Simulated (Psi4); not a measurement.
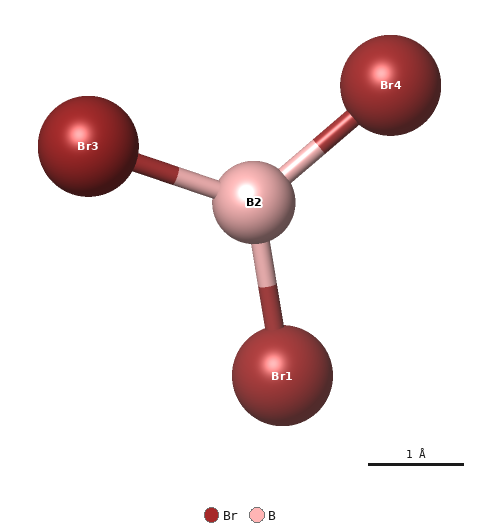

Figure 1. The input geometry (ball-and-stick view, seen at a tilt; atoms are numbered from 1 in the order of the input). Bond lengths as drawn: B–Br 1.90 Å.

## BBr₃: molecular dynamics (part 1 of 2)

The run: molecular dynamics of BBr₃. Method and program: HF/def2-SVP, RHF (Psi4 1.11).

The geometry comes from this level: PBE0-D4/def2-TZVP.

Input file (run_ase.py):
```python
import numpy as np
from ase.calculators.psi4 import Psi4
from ase import Atoms
from ase import units
from ase.md.velocitydistribution import MaxwellBoltzmannDistribution, Stationary
from ase.md.verlet import VelocityVerlet

atoms = Atoms(['Br', 'B', 'Br', 'Br'], positions=[
    [-1.541210, -0.941020, 0.579090],
    [0.000010, 0.000000, 0.000000],
    [1.704030, -0.448850, 0.700740],
    [-0.162830, 1.389870, -1.279830],
])
calc = Psi4(atoms=atoms, method='scf', basis='def2-SVP', memory='1600MB', num_threads=1, charge=0, multiplicity=1, label='bbr3')
atoms.calc = calc

MaxwellBoltzmannDistribution(atoms, temperature_K=300.0, rng=np.random.default_rng(595))
Stationary(atoms)
dyn = VelocityVerlet(atoms, 0.25 * units.fs)
def show():
    ep, ek = atoms.get_potential_energy(), atoms.get_kinetic_energy()
    print(f'step {dyn.nsteps:3d}  Epot {ep:14.6f}  Ekin {ek:9.6f}  Etot {ep + ek:14.6f} eV  T {atoms.get_temperature():7.1f} K')
dyn.attach(show)
dyn.run(40)
```

Launched with:
```bash
python run_ase.py
```

What the program printed:
```
gradient() will perform analytic gradient computation.

   => Loading Basis Set <=

    Name: DEF2-SVP
    Role: ORBITAL
    Keyword: BASIS

         ---------------------------------------------------------
                                   SCF
                              RHF Reference
                        1 Threads,   1525 MiB Core
         ---------------------------------------------------------

  ==> Geometry <==

    Molecular point group: c1
    Full point group: C1

    Geometry (in Angstrom), charge = 0, multiplicity = 1:

       Center              X                  Y                   Z               Mass
    ------------   -----------------  -----------------  -----------------  -----------------
         BR          -1.538854436769    -0.907850620048     0.553749068327    78.918337600000
         B           -0.040751479396     0.008877149291    -0.018093569887    11.009305360000
         BR           1.733901142013    -0.467093583536     0.714212289574    78.918337600000
         BR          -0.189361772006     1.373705819069    -1.265437259675    78.918337600000

  Running in c1 symmetry.

  Rotational constants: A =      0.04134  B =      0.03820  C =      0.01986 [cm^-1]
  Rotational constants: A =   1239.39064  B =   1145.33403  C =    595.25383 [MHz]
  Nuclear repulsion =  739.976173971452909

  Charge       = 0
  Multiplicity = 1
  Electrons    = 110
  Nalpha       = 55
  Nbeta        = 55

  ==> Algorithm <==

  SCF Algorithm Type is DF.
  DIIS enabled.
  MOM disabled.
  Fractional occupation disabled.
  Guess Type is SAD.
  Energy threshold   = 1.00e-08
  Density threshold  = 1.00e-08
  Integral threshold = 1.00e-12

  ==> Primary Basis <==

  Basis Set: DEF2-SVP
    Blend: DEF2-SVP
    Number of shells: 42
    Number of basis functions: 110
    Number of Cartesian functions: 120
    Spherical Harmonics?: true
    Max angular momentum: 2

   => Loading Basis Set <=

    Name: (DEF2-SVP AUX)
    Role: JKFIT
    Keyword: DF_BASIS_SCF

  ==> Integral Setup <==

  DFHelper Memory: AOs need 0.076 GiB; user supplied 1.118 GiB.
  SCF_SUBTYPE=INCORE selected. In-core MEM_DF algorithm will be used.
  Using in-core AOs.

  ==> MemDFJK: Density-Fitted J/K Matrices <==

    J tasked:                   Yes
    K tasked:                   Yes
    wK tasked:                   No
    Memory [MiB]:              1144
    Algorithm:                 Core
    Schwarz Cutoff:           1E-12
    Mask sparsity (%):      14.7273
    Fitting Condition:        1E-10

   => Auxiliary Basis Set <=

  Basis Set: (DEF2-SVP AUX)
    Blend: DEF2-UNIVERSAL-JKFIT
    Number of shells: 205
    Number of basis functions: 873
    Number of Cartesian functions: 1202
    Spherical Harmonics?: true
    Max angular momentum: 5

  Minimum eigenvalue in the overlap matrix is 7.9195440982E-03.
  Reciprocal condition number of the overlap matrix is 2.0611685555E-03.
    Using symmetric orthogonalization.

  ==> Pre-Iterations <==

  SCF Guess: Superposition of Atomic Densities via on-the-fly atomic UHF (no occupation information).

   -------------------------
    Irrep   Nso     Nmo
   -------------------------
     A        110     110
   -------------------------
    Total     110     110
   -------------------------

  ==> Iterations <==

                           Total Energy        Delta E     RMS |[F,P]|

   @DF-RHF iter SAD: -7736.02536075898388   -7.73603e+03   0.00000e+00
   @DF-RHF iter   1: -7740.49999184091394   -4.47463e+00   1.65873e-02 ADIIS/DIIS
   @DF-RHF iter   2: -7740.90099165641095   -4.01000e-01   8.97103e-03 ADIIS/DIIS
   @DF-RHF iter   3: -7741.06561003533534   -1.64618e-01   7.30075e-04 ADIIS/DIIS
   @DF-RHF iter   4: -7741.06925075093113   -3.64072e-03   1.67955e-04 ADIIS/DIIS
   @DF-RHF iter   5: -7741.06965738652525   -4.06636e-04   4.48973e-05 DIIS
   @DF-RHF iter   6: -7741.06970335007099   -4.59635e-05   7.25201e-06 DIIS
   @DF-RHF iter   7: -7741.06970459235163   -1.24228e-06   1.87379e-06 DIIS
   @DF-RHF iter   8: -7741.06970464723872   -5.48871e-08   6.87103e-07 DIIS
   @DF-RHF iter   9: -7741.06970465431095   -7.07223e-09   1.10867e-07 DIIS
   @DF-RHF iter  10: -7741.06970465456743   -2.56478e-10   2.21577e-08 DIIS
   @DF-RHF iter  11: -7741.06970465457562   -8.18545e-12   7.16931e-09 DIIS
  Energy and wave function converged.

  ==> Post-Iterations <==

    Orbital Energies [Eh]
    ---------------------

    Doubly Occupied:

       1A   -490.000396     2A   -489.999693     3A   -489.985268
       4A    -65.169513     5A    -65.168748     6A    -65.153609
       7A    -58.541042     8A    -58.540381     9A    -58.540292
      10A    -58.540043    11A    -58.539613    12A    -58.539281
      13A    -58.525327    14A    -58.524423    15A    -58.524167
      16A     -9.861712    17A     -9.860875    18A     -9.844852
      19A     -7.773019    20A     -7.476763    21A     -7.475922
      22A     -7.471295    23A     -7.470429    24A     -7.469690
      25A     -7.468856    26A     -7.459851    27A     -7.454054
      28A     -7.452862    29A     -3.219006    30A     -3.218167
      31A     -3.216732    32A     -3.215890    33A     -3.214877
      34A     -3.214071    35A     -3.209397    36A     -3.209282
      37A     -3.208535    38A     -3.208424    39A     -3.202114
      40A     -3.199813    41A     -3.198420    42A     -3.192206
      43A     -3.192143    44A     -1.096777    45A     -1.040965
      46A     -1.019717    47A     -0.665963    48A     -0.566030
      49A     -0.558394    50A     -0.507226    51A     -0.443035
      52A     -0.442754    53A     -0.439548    54A     -0.429536
      55A     -0.409235

    Virtual:

      56A      0.060167    57A      0.169486    58A      0.238164
      59A      0.252138    60A      0.260586    61A      0.368371
      62A      0.383762    63A      0.450849    64A      0.545579
      65A      0.581753    66A      0.582873    67A      0.623033
      68A      0.630609    69A      0.700764    70A      0.702972
      71A      0.706148    72A      0.707850    73A      0.713074
      74A      0.713939    75A      0.727147    76A      0.743276
      77A      0.762805    78A      0.789402    79A      0.828193
      80A      0.849765    81A      0.852314    82A      0.895557
      83A      0.911150    84A      0.996391    85A      1.013852
      86A      1.037781    87A      1.052074    88A      1.154007
      89A      1.380944    90A      1.409746    91A      1.431126
      92A      1.463013    93A      1.586487    94A      1.712773
      95A      1.718257    96A      3.868634    97A      3.873405
      98A      3.875546    99A      3.878491   100A      3.889278
     101A      3.890810   102A      3.936030   103A      3.939613
     104A      3.953875   105A      3.993554   106A      4.049055
     107A      4.057396   108A      4.137712   109A      4.143001
     110A      4.162066

    Final Occupation by Irrep:
              A
    DOCC [    55 ]
    NA   [    55 ]
    NB   [    55 ]

  @DF-RHF Final Energy: -7741.06970465457562

   => Energetics <=

    Nuclear Repulsion Energy =            739.9761739714529085
    One-Electron Energy =              -12256.9512874677693617
    Two-Electron Energy =                3775.9054088417410640
    Total Energy =                      -7741.0697046545756166

Computation Completed

Properties will be evaluated at   0.000000,   0.000000,   0.000000 [a0]

Properties computed using the SCF density matrix

 Multipole Moments:

 ------------------------------------------------------------------------------------
     Multipole            Electronic (a.u.)      Nuclear  (a.u.)        Total (a.u.)
 ------------------------------------------------------------------------------------

 L = 1.  Multiply by 2.5417464519 to convert [e a0] to [Debye]
 Dipole X            :         -0.2301383           -0.0090418           -0.2391802
 Dipole Y            :          0.0514948            0.0019696            0.0534645
 Dipole Z            :         -0.0863426           -0.0040146           -0.0903572
 Magnitude           :                                                    0.2612088

 ------------------------------------------------------------------------------------

	total time  =          4 seconds =       0.07 minutes

         ------------------------------------------------------------
                                   SCF GRAD
         ------------------------------------------------------------

  ==> Geometry <==

    Molecular point group: c1
    Full point group: C1

    Geometry (in Angstrom), charge = 0, multiplicity = 1:

       Center              X                  Y                   Z               Mass
    ------------   -----------------  -----------------  -----------------  -----------------
         BR          -1.538854436769    -0.907850620048     0.553749068327    78.918337600000
         B           -0.040751479396     0.008877149291    -0.018093569887    11.009305360000
         BR           1.733901142013    -0.467093583536     0.714212289574    78.918337600000
         BR          -0.189361772006     1.373705819069    -1.265437259675    78.918337600000

  Nuclear repulsion =  739.976173971452909

  ==> Basis Set <==

  Basis Set: DEF2-SVP
    Blend: DEF2-SVP
    Number of shells: 42
    Number of basis functions: 110
    Number of Cartesian functions: 120
    Spherical Harmonics?: true
    Max angular momentum: 2

  ==> DFJKGrad: Density-Fitted SCF Gradients <==

    Gradient:                    1
    J tasked:                  Yes
    K tasked:                  Yes
    wK tasked:                  No
    Integrals threads:           1
    Memory [MiB]:             1144
    Schwarz Cutoff:          1E-12
    Fitting Condition:       1E-10

   => Auxiliary Basis Set <=

  Basis Set: (DEF2-SVP AUX)
    Blend: DEF2-UNIVERSAL-JKFIT
    Number of shells: 205
    Number of basis functions: 873
    Number of Cartesian functions: 1202
    Spherical Harmonics?: true
    Max angular momentum: 5

  -Total Gradient:
     Atom            X                  Y                   Z
    ------   -----------------  -----------------  -----------------
       1        0.021907984844     0.015457878877    -0.010053822243
       2       -0.038034254855     0.007714457444    -0.013767166759
       3        0.016718387095    -0.004749955251     0.007272976960
       4       -0.000592117080    -0.018422381051     0.016548012326

	total time  =          3 seconds =       0.05 minutes
```

Trajectory as extended XYZ (Å, eV, eV/Å), 41 frames, from step=0 to step=40:
```
4
Properties=species:S:1:pos:R:3:forces:R:3 step=0 energy=-210645.34198
Br   -1.5412   -0.9410    0.5791   -0.2755  -0.1682   0.1035
B     0.0000    0.0000    0.0000   -0.0002   0.0000  -0.0001
Br    1.7040   -0.4489    0.7007    0.3047  -0.0802   0.1253
Br   -0.1628    1.3899   -1.2798   -0.0290   0.2484  -0.2288
4
Properties=species:S:1:pos:R:3:forces:R:3 step=1 energy=-210645.34168
Br   -1.5411   -0.9401    0.5784   -0.3073  -0.1884   0.1160
B    -0.0021    0.0004   -0.0008    0.0873  -0.0184   0.0323
Br    1.7048   -0.4493    0.7011    0.2506  -0.0657   0.1026
Br   -0.1635    1.3894   -1.2794   -0.0306   0.2725  -0.2509
4
Properties=species:S:1:pos:R:3:forces:R:3 step=2 energy=-210645.34105
Br   -1.5409   -0.9392    0.5777   -0.3393  -0.2088   0.1287
B    -0.0042    0.0009   -0.0017    0.1741  -0.0365   0.0642
Br    1.7056   -0.4498    0.7015    0.1973  -0.0514   0.0803
Br   -0.1641    1.3889   -1.2790   -0.0321   0.2968  -0.2731
4
Properties=species:S:1:pos:R:3:forces:R:3 step=3 energy=-210645.34010
Br   -1.5407   -0.9383    0.5771   -0.3713  -0.2293   0.1414
B    -0.0063    0.0013   -0.0025    0.2599  -0.0544   0.0957
Br    1.7064   -0.4503    0.7018    0.1450  -0.0374   0.0583
Br   -0.1648    1.3884   -1.2785   -0.0336   0.3211  -0.2954
4
Properties=species:S:1:pos:R:3:forces:R:3 step=4 energy=-210645.33884
Br   -1.5406   -0.9375    0.5764   -0.4035  -0.2499   0.1542
B    -0.0083    0.0017   -0.0033    0.3446  -0.0719   0.1266
Br    1.7072   -0.4507    0.7022    0.0938  -0.0237   0.0368
Br   -0.1655    1.3879   -1.2781   -0.0350   0.3454  -0.3177
4
Properties=species:S:1:pos:R:3:forces:R:3 step=5 energy=-210645.33728
Br   -1.5404   -0.9366    0.5757   -0.4356  -0.2705   0.1671
B    -0.0104    0.0022   -0.0042    0.4282  -0.0890   0.1571
Br    1.7080   -0.4512    0.7025    0.0437  -0.0102   0.0158
Br   -0.1661    1.3875   -1.2777   -0.0363   0.3697  -0.3399
4
Properties=species:S:1:pos:R:3:forces:R:3 step=6 energy=-210645.33544
Br   -1.5403   -0.9357    0.5751   -0.4677  -0.2912   0.1800
B    -0.0124    0.0026   -0.0050    0.5105  -0.1058   0.1869
Br    1.7088   -0.4517    0.7029   -0.0053   0.0030  -0.0048
Br   -0.1668    1.3870   -1.2772   -0.0375   0.3940  -0.3622
4
Properties=species:S:1:pos:R:3:forces:R:3 step=7 energy=-210645.33331
Br   -1.5401   -0.9348    0.5744   -0.4997  -0.3120   0.1930
B    -0.0144    0.0030   -0.0058    0.5914  -0.1222   0.2161
Br    1.7096   -0.4521    0.7032   -0.0530   0.0159  -0.0248
Br   -0.1674    1.3865   -1.2768   -0.0386   0.4183  -0.3843
4
Properties=species:S:1:pos:R:3:forces:R:3 step=8 energy=-210645.33093
Br   -1.5400   -0.9339    0.5737   -0.5315  -0.3327   0.2060
B    -0.0163    0.0034   -0.0066    0.6706  -0.1381   0.2447
Br    1.7104   -0.4526    0.7036   -0.0995   0.0284  -0.0444
Br   -0.1681    1.3860   -1.2764   -0.0396   0.4424  -0.4063
4
Properties=species:S:1:pos:R:3:forces:R:3 step=9 energy=-210645.32830
Br   -1.5399   -0.9330    0.5731   -0.5630  -0.3533   0.2190
B    -0.0183    0.0038   -0.0073    0.7482  -0.1537   0.2726
Br    1.7112   -0.4531    0.7039   -0.1447   0.0406  -0.0634
Br   -0.1688    1.3856   -1.2760   -0.0405   0.4664  -0.4281
```

The Psi4 run behind this (4 atoms in its input) took 5 min of wall time on one thread of AMD EPYC 7R43 (Zen 3). The host was shared with other jobs.
